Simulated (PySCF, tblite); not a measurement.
**C₅H₁₁AsO₂Si: geometry, infrared bands and NMR shifts**

Wanted: the infrared bands and NMR shifts of C₅H₁₁AsO₂Si (`COC(=O)[Si@@H]1CCC[AsH]1`), by calculation.

Computed with tblite 0.8.0 and PySCF 2.14.0, with density-fitted response routines of our own, on a single molecule in the gas phase. Atoms count from 0, in the outputs and in this text.

**1. The starting structure**

20 atoms, charge 0, multiplicity 1; geometry from: force field or distance geometry start.

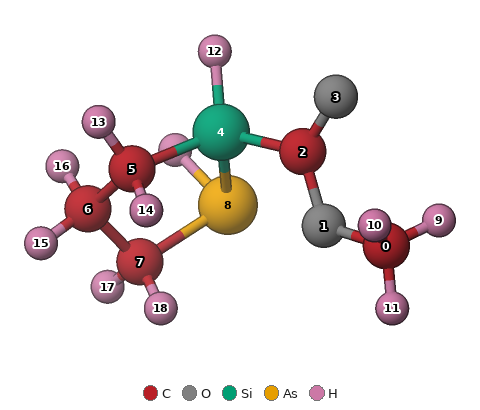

The starting geometry (carbon red, oxygen grey, silicon teal, arsenic amber, hydrogen pink), atoms numbered.

**2. Geometry optimisation with GFN2-xTB**

The job: settings as JSON, then the geometry in Å.

```
{"job": {"kind": "relax", "xc": "GFN2-xTB", "basis": "xTB"}, "charge": 0, "multiplicity": 1}
C      3.442900    -0.286400     0.946200
O      2.059400    -0.317100     0.558000
C      1.662900    -0.313200    -0.763700
O      2.492800    -0.244600    -1.713300
Si    -0.142800    -0.346500    -1.150900
C     -0.969000     1.213400    -0.573600
C     -2.271600     0.820900     0.109200
C     -2.047700    -0.346100     1.086600
As    -1.217900    -1.891200     0.154200
H      3.963200    -1.167700     0.539700
H      3.903800     0.647300     0.570400
H      3.502900    -0.306600     2.055500
H     -0.399300    -0.593200    -2.574900
H     -1.155000     1.891600    -1.430500
H     -0.301900     1.732200     0.160200
H     -2.681200     1.691600     0.680200
H     -3.019000     0.526100    -0.652400
H     -3.027900    -0.674000     1.513000
H     -1.388200    -0.027200     1.917600
H     -2.411600    -1.998700    -0.844900
```

Command:

```sh
OMP_NUM_THREADS=1 python probes_run.py task.json out
```

One launch serves the whole session: the jobs run in the order shown.

What it wrote:

```text
step      E/eV     max force
  0    -776.11743    4.691
  1    -776.27224    4.648
  2    -776.40822    0.655
  3    -776.43980    0.567
  4    -776.50301    0.372
  5    -776.51693    0.314
  6    -776.54197    0.236
  7    -776.54897    0.217
  8    -776.55948    0.188
  9    -776.56561    0.161
 10    -776.57026    0.107
 11    -776.57293    0.107
 12    -776.57520    0.117
 13    -776.57704    0.136
 14    -776.57856    0.121
 15    -776.57991    0.094
 16    -776.58129    0.087
 17    -776.58270    0.110
 18    -776.58407    0.103
 19    -776.58539    0.103
 20    -776.58664    0.086
 21    -776.58782    0.102
 22    -776.58899    0.123
 23    -776.59024    0.114
 24    -776.59155    0.088
 25    -776.59284    0.087
 26    -776.59409    0.086
 27    -776.59542    0.093
 28    -776.59693    0.120
 29    -776.59843    0.109
 30    -776.59967    0.091
 31    -776.60067    0.074
 32    -776.60148    0.073
 33    -776.60214    0.074
 34    -776.60266    0.054
 35    -776.60310    0.058
 36    -776.60359    0.050
 37    -776.60415    0.068
 38    -776.60470    0.070
 39    -776.60514    0.067
 40    -776.60548    0.047
 41    -776.60577    0.052
 42    -776.60602    0.047
 43    -776.60624    0.043
 44    -776.60643    0.039
 45    -776.60661    0.035
 46    -776.60675    0.038
 47    -776.60688    0.031
 48    -776.60701    0.033
 49    -776.60715    0.033
 50    -776.60728    0.028
 51    -776.60741    0.032
 52    -776.60756    0.037
 53    -776.60777    0.037
 54    -776.60803    0.044
 55    -776.60828    0.034
 56    -776.60847    0.033
 57    -776.60863    0.031
 58    -776.60886    0.056
 59    -776.60917    0.070
 60    -776.60948    0.057
 61    -776.60972    0.033
 62    -776.60994    0.037
 63    -776.61022    0.048
 64    -776.61057    0.064
 65    -776.61094    0.050
 66    -776.61128    0.045
 67    -776.61165    0.066
 68    -776.61212    0.075
 69    -776.61266    0.062
 70    -776.61314    0.047
 71    -776.61353    0.050
 72    -776.61379    0.100
 73    -776.61429    0.081
 74    -776.61476    0.091
 75    -776.61533    0.069
 76    -776.61558    0.048
 77    -776.61604    0.047
 78    -776.61646    0.041
 79    -776.61686    0.037
 80    -776.61714    0.092
 81    -776.61705    0.144
 82    -776.61759    0.037
 83    -776.61778    0.048
 84    -776.61819    0.037
 85    -776.61839    0.035
 86    -776.61878    0.045
 87    -776.61913    0.055
 88    -776.61962    0.042
 89    -776.61993    0.035
 90    -776.62024    0.029
 91    -776.62039    0.027
 92    -776.62048    0.020
 93    -776.62057    0.022
 94    -776.62064    0.017
 95    -776.62070    0.016
 96    -776.62075    0.017
 97    -776.62080    0.013
 98    -776.62084    0.017
 99    -776.62087    0.014
100    -776.62090    0.011
101    -776.62092    0.011
102    -776.62095    0.012
103    -776.62097    0.011
104    -776.62099    0.012
105    -776.62101    0.011
106    -776.62103    0.010
```

Relaxation path: (not every step is listed)

```
step  energy from step 0 (eV)  largest force (eV/Å)
   0                   0.0000                4.6913
   1                  -0.1548                4.6480
   2                  -0.2908                0.6550
   3                  -0.3224                0.5666
   4                  -0.3856                0.3720
   5                  -0.3995                0.3137
   6                  -0.4245                0.2364
   7                  -0.4315                0.2172
   8                  -0.4420                0.1881
  17                  -0.4653                0.1103
  26                  -0.4767                0.0859
  35                  -0.4857                0.0583
  44                  -0.4890                0.0390
  53                  -0.4903                0.0367
  62                  -0.4925                0.0371
  71                  -0.4961                0.0498
  80                  -0.4997                0.0924
  89                  -0.5025                0.0349
  98                  -0.5034                0.0168
 101                  -0.5035                0.0114
 102                  -0.5035                0.0115
 103                  -0.5035                0.0110
 104                  -0.5036                0.0120
 105                  -0.5036                0.0110
 106                  -0.5036                0.0097
```

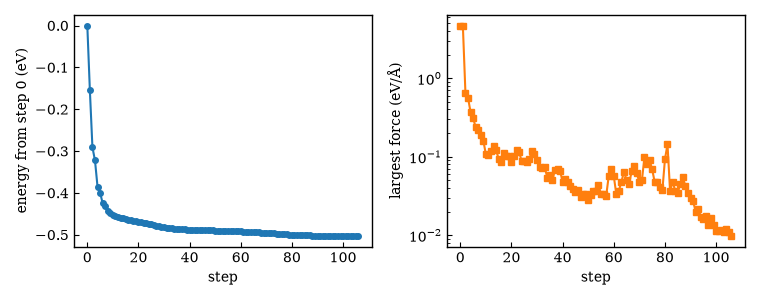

Energy and largest force along the relaxation.

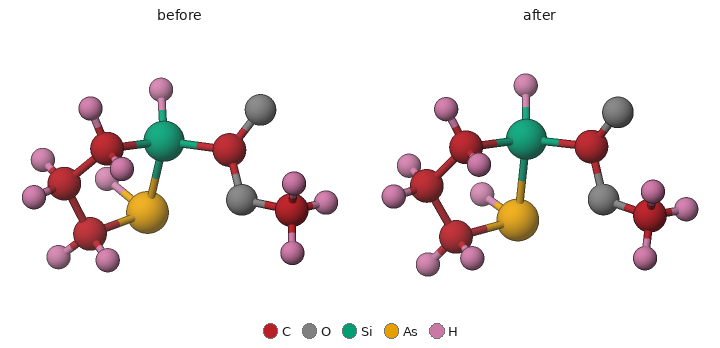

The geometry before (left) and after (right).

Close pairs (by a distance rule), those that changed most:

```
   bond  before (Å)  after (Å)  change (Å)
 C2–Si4       1.847      1.916      +0.069
 Si4–C5       1.857      1.919      +0.062
  C2–O3       1.263      1.203      -0.060
As8–H19       1.560      1.513      -0.048
  O1–C2       1.380      1.345      -0.035
Si4–As8       2.290      2.325      +0.034
 C5–H14       1.119      1.092      -0.027
 C6–H15       1.119      1.095      -0.024
```

The end geometry stands in the next job.

**3. Infrared spectrum with GFN2-xTB**

The job: settings as JSON, then the geometry in Å.

```
{"job": {"kind": "ir", "xc": "GFN2-xTB", "basis": "xTB"}, "charge": 0, "multiplicity": 1}
C      3.232834    -0.516017     0.938427
O      1.920577    -0.582986     0.394163
C      1.735289    -0.129980    -0.858332
O      2.619623     0.315508    -1.541884
Si    -0.128551    -0.317354    -1.259983
C     -1.036792     1.265246    -0.665631
C     -2.274080     0.800079     0.093941
C     -1.897219    -0.242555     1.140231
As    -0.949682    -1.800350     0.330869
H      3.827033    -1.358242     0.578945
H      3.713817     0.414700     0.630437
H      3.129796    -0.561703     2.019773
H     -0.291058    -0.487704    -2.712476
H     -1.322025     1.921757    -1.486245
H     -0.398034     1.844020     0.004953
H     -2.771031     1.648750     0.574454
H     -2.983875     0.360360    -0.614922
H     -2.784521    -0.583709     1.682143
H     -1.222262     0.201799     1.879824
H     -2.124987    -2.180941    -0.542020
```

What it wrote:

```text
mode    cm-1     km/mol
  1     -41.9      0.03
  2      31.5      2.76
  3      38.6      0.37
  4      74.5      0.74
  5     114.2      0.39
  6     187.1      9.97
  7     204.1      6.99
  8     258.1      3.57
  9     264.6      3.23
 10     303.7      8.04
 11     370.0      9.47
 12     417.2      6.51
 13     471.7     13.20
 14     534.3     11.90
 15     536.8     46.91
 16     565.9    160.20
 17     618.2     88.54
 18     656.9     85.72
 19     673.6     33.24
 20     687.9     37.33
 21     771.7     28.40
 22     798.0      7.48
 23     826.1     37.30
 24     943.7      1.61
 25     961.4     36.12
 26     977.0     25.89
 27    1043.0     10.82
 28    1093.2    163.64
 29    1094.9      2.18
 30    1120.1     12.28
 31    1129.4     13.25
 32    1148.2     11.04
 33    1203.6      0.58
 34    1249.4      4.53
 35    1272.2      1.55
 36    1332.6      2.22
 37    1379.2      4.70
 38    1441.9      6.85
 39    1455.6      0.72
 40    1463.1      4.85
 41    1467.6      3.11
 42    1496.3      1.88
 43    1757.3    342.18
 44    1849.7    680.55
 45    2177.4    344.67
 46    2914.0     31.97
 47    2928.5     62.62
 48    2936.3     39.94
 49    2947.9     64.56
 50    2963.7     42.25
 51    2980.3     12.83
 52    2989.3     14.97
 53    2999.4     19.07
 54    3038.3      9.42
```

Hardware: 1 thread of Arm Neoverse V2, shared host.

The strongest bands and the atoms that carry them (share of the mass-weighted mode):

```
cm⁻¹  km/mol                         atoms
 566   160.2   H12 59 %, Si4 15 %, C2 10 %
 618    88.5            H12 65 %, H19 16 %
 657    85.7                      H19 66 %
1093   163.6     C2 38 %, O1 38 %, C0 12 %
1757   342.2              C2 61 %, O3 38 %
1850   680.5                      H19 99 %
2177   344.7                      H12 97 %
2948    64.6  H15 48 %, H16 32 %, H17 12 %
```

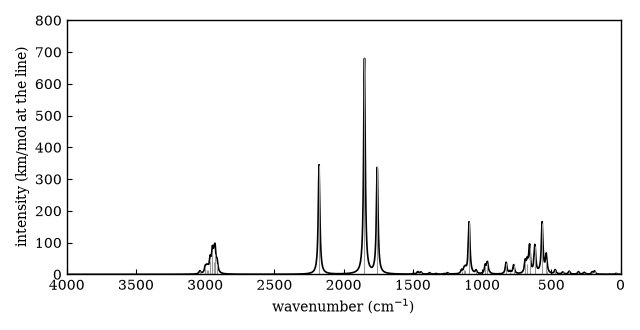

The infrared spectrum from these modes, unscaled. Lines are broadened to a width of 14 cm⁻¹ (Lorentzian).

**4. Nuclear shieldings: PBE0/pcSseg-1**

Settings changed since step 3:

```diff
@@ -1,2 +1,2 @@
-{"job": {"kind": "ir", "xc": "GFN2-xTB", "basis": "xTB"}, "charge": 0, "multiplicity": 1}
+{"job": {"kind": "nmr", "xc": "PBE0", "basis": "pcSseg-1"}, "charge": 0, "multiplicity": 1}
 C      3.232834    -0.516017     0.938427
```

Level: GIAO PBE0/pcSseg-1 NMR shielding, non-relativistic, gas phase.

What it wrote:

```text
coarse grid: 77200 points
cycle   1  E = -2871.7516057383  dE =  3.614e-01  |g| = 1.101e+00  |ddm| = 4.204e+00
cycle   2  E = -2871.4056111924  dE =  3.460e-01  |g| = 1.669e+00  |ddm| = 1.683e+00
cycle   3  E = -2871.8855113314  dE = -4.799e-01  |g| = 4.136e-01  |ddm| = 1.330e+00
cycle   4  E = -2871.9128795922  dE = -2.737e-02  |g| = 1.528e-01  |ddm| = 3.340e-01
cycle   5  E = -2871.9168755148  dE = -3.996e-03  |g| = 3.532e-02  |ddm| = 1.101e-01
cycle   6  E = -2871.9170632234  dE = -1.877e-04  |g| = 7.426e-03  |ddm| = 2.450e-02
cycle   7  E = -2871.9170724210  dE = -9.198e-06  |g| = 2.199e-03  |ddm| = 9.280e-03
final grid: 162552 points
cycle   8  E = -2871.9171089638  dE =  1.316e-06  |g| = 3.390e-03  |ddm| = 7.150e-03
cycle   9  E = -2871.9171044423  dE =  4.522e-06  |g| = 5.790e-03  |ddm| = 8.249e-03
cycle  10  E = -2871.9171116451  dE = -7.203e-06  |g| = 8.681e-04  |ddm| = 4.720e-03
cycle  11  E = -2871.9171118067  dE = -1.616e-07  |g| = 9.572e-05  |ddm| = 7.368e-04
cycle  12  E = -2871.9171118083  dE = -1.526e-09  |g| = 2.159e-05  |ddm| = 9.425e-05
cycle  13  E = -2871.9171118083  dE = -7.640e-11  |g| = 5.700e-06  |ddm| = 1.792e-05
converged SCF energy = -2871.9171118083

GIAO shielding tensors (ppm)
atom      isotropic    diamagn.    paramagn.     s11        s22        s33       span
  0 C      136.121     241.313    -105.192    100.882    126.757    180.724     79.842
  1 O      116.287     403.840    -287.553    -86.940    204.774    231.025    317.965
  2 C       -0.891     256.498    -257.389   -106.998     29.532     74.791    181.789
  3 O     -165.864     401.647    -567.511   -532.160   -274.200    308.768    840.928
  4 Si     357.624     880.575    -522.952    303.917    349.824    419.130    115.213
  5 C      167.938     252.582     -84.644    149.512    165.986    188.315     38.802
  6 C      149.128     248.308     -99.181    128.964    143.620    174.799     45.834
  7 C      155.445     249.351     -93.907    127.549    160.433    178.352     50.803
  8 As    1728.728    2878.274   -1149.546   1544.874   1624.666   2016.645    471.771
  9 H       28.243      26.520       1.723     23.652     25.782     35.295     11.643
 10 H       27.134      27.935      -0.802     23.216     25.358     32.826      9.611
 11 H       28.202      28.500      -0.298     23.723     27.022     33.860     10.137
 12 H       26.789      28.818      -2.029     23.086     24.072     33.209     10.123
 13 H       30.010      30.478      -0.468     24.303     27.466     38.261     13.958
 14 H       30.953      32.753      -1.800     26.409     28.558     37.892     11.483
 15 H       29.080      29.122      -0.042     22.734     26.891     37.614     14.880
 16 H       30.614      30.869      -0.255     26.015     28.257     37.571     11.556
 17 H       29.340      29.828      -0.488     22.604     27.327     38.090     15.487
 18 H       30.367      31.800      -1.433     25.170     28.075     37.856     12.686
 19 H       29.509      30.835      -1.326     22.843     23.696     41.989     19.146
```

Run time: 48 s. Hardware: 1 thread of Arm Neoverse V2, shared host; peak memory 1.2 GiB.

The references, computed at this level on geometries of the same kind, shield at (ppm): 1H TMS 31.72, 13C TMS 186.9, 29Si TMS 349.2, 17O H2O 336.1, 75As AsH3 1989. Their shielding less the atom's gives the shift. The references are single molecules in the gas phase, so shifts against H2O, NH3, PH3, H3PO4 or CFCl3 are not on the usual liquid scales and can be off by tens of ppm. Shifts against hydride references such as AlH4− lie on their own scale. Atoms listed in one row are averaged.

```
       atoms                                                    environment  σ (ppm)  δ (ppm)
          C2                                                carbonyl carbon     -0.9    187.8
          C0                                      methyl carbon bonded to O    136.1     50.8
          C6                                              sp3 CH2 in a ring    149.1     37.8
          C7                                           sp3 CH2 bonded to As    155.4     31.5
          C5                                           sp3 CH2 bonded to Si    167.9     19.0
         H12  hydrogen on a silicon bonded to 2 C, As, in a 5-membered ring    26.79     4.93
H9, H10, H11                        hydrogen on a methyl carbon bonded to O    27.86     3.86
         H15                               hydrogen on an sp3 CH2 in a ring    29.08     2.64
         H17                            hydrogen on an sp3 CH2 bonded to As    29.34     2.38
         H19   hydrogen on an arsenic bonded to C, Si, in a 5-membered ring    29.51     2.21
         H13                            hydrogen on an sp3 CH2 bonded to Si    30.01     1.71
         H18                            hydrogen on an sp3 CH2 bonded to As    30.37     1.35
         H16                               hydrogen on an sp3 CH2 in a ring    30.61     1.10
         H14                            hydrogen on an sp3 CH2 bonded to Si    30.95     0.76
          O3                                          ester carbonyl oxygen   -165.9    501.9
          O1                                            ester alkoxy oxygen    116.3    219.8
         Si4             silicon bonded to 2 C, As, H, in a 5-membered ring    357.6     -8.5
         As8               arsenic bonded to C, Si, H, in a 5-membered ring     1729      260
```

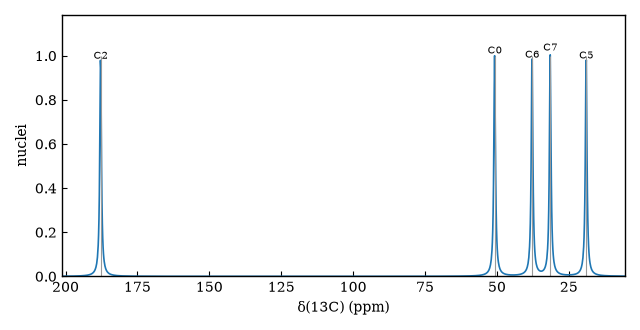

13C lines at the computed shifts, without couplings. Lines are broadened to a width of 0.68 ppm (Lorentzian).

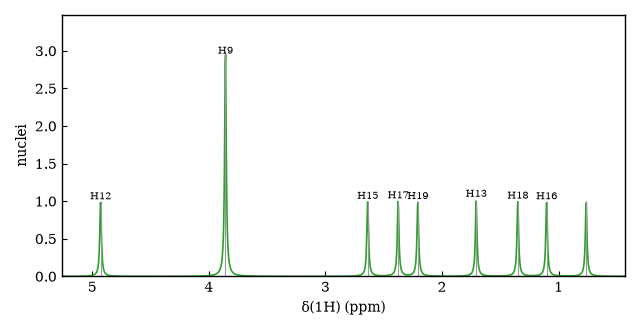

1H lines at the computed shifts, without couplings. Lines are broadened to a width of 0.02 ppm (Lorentzian).

The run also stored atomic charges by several schemes (e):

```
atoms  Mulliken    IAO  Hirshfeld  ESP fit
   C0     -0.04  -0.22      -0.04    -0.39
   O1     -0.48  -0.34      -0.10    -0.17
   C2      0.22   0.27       0.11     0.54
   O3     -0.40  -0.45      -0.26    -0.52
  Si4      0.80   0.63       0.29     0.28
   C5     -0.52  -0.52      -0.16    -0.27
   C6     -0.22  -0.24      -0.07    -0.01
   C7     -0.35  -0.42      -0.11    -0.09
  As8     -0.24   0.10       0.07    -0.28
```

ESP fit charges:

C0 -0.39; O1 -0.17; C2 0.54; O3 -0.52; Si4 0.28; C5 -0.27; C6 -0.01; C7 -0.09; As8 -0.28; H9 0.17; H10 0.18; H11 0.17; H12 -0.07; H13 0.09; H14 0.08; H15 0.02; H16 0.04; H17 0.08; H18 0.08; H19 0.08

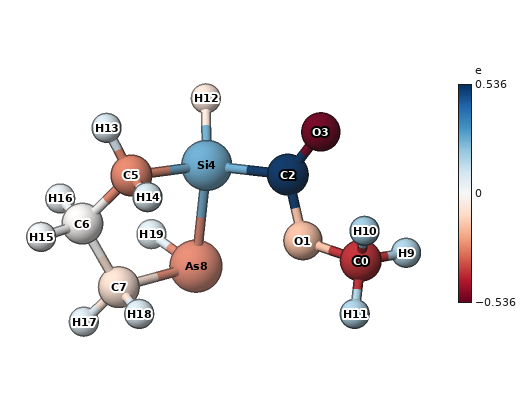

ESP fit charges, as colours on the atoms.

Mayer bond orders: C0–O1 0.86, O1–C2 1.04, C2–O3 1.90, C2–Si4 0.77, Si4–C5 0.92, C5–C6 1.04, C6–C7 1.01, C7–As8 1.00, As8–Si4 0.92.

Ring of atoms Si4, C5, C6, C7, As8: NICS(0) -5.8, NICS(1) -4.7, NICS(1)zz -2.8 ppm (means of both faces).

**5. What came out**

```
                                                              quantity                                                     value
                             strongest single infrared mode (GFN2-xTB)                                     1850 cm⁻¹, 681 km/mol
                                          zero-point energy (GFN2-xTB)                                             93.1 kcal/mol
                                13C shifts against TMS (PBE0/pcSseg-1)                         187.8, 50.8, 37.8, 31.5, 19.0 ppm
1H shifts against TMS (PBE0/pcSseg-1, means over atoms taken as alike)  4.93, 3.86, 2.64, 2.38, 2.21, 1.71, 1.35, 1.10, 0.76 ppm
                                17O shifts against H2O (PBE0/pcSseg-1)                                          501.9, 219.8 ppm
                               29Si shifts against TMS (PBE0/pcSseg-1)                                                  -8.5 ppm
                              75As shifts against AsH3 (PBE0/pcSseg-1)                                                   260 ppm
```

Relaxing lowered the energy by 0.504 eV in 106 steps; the close pair that moved most is C2–Si4, from 1.847 to 1.916 Å. The lowest mode is imaginary (42i cm⁻¹), so the xTB geometry is not a minimum. The strongest single mode, at 1850 cm⁻¹, moves mainly H19. Unscaled tight-binding wavenumbers are off by several per cent, some by more. Its intensities can rank the bands wrongly. At PBE0/pcSseg-1: Shielding is most anisotropic at O3 (span 841 ppm, paramagnetic term -568 ppm). Spin-orbit coupling is left out, which matters for shieldings and couplings at and beside the heavy atoms.
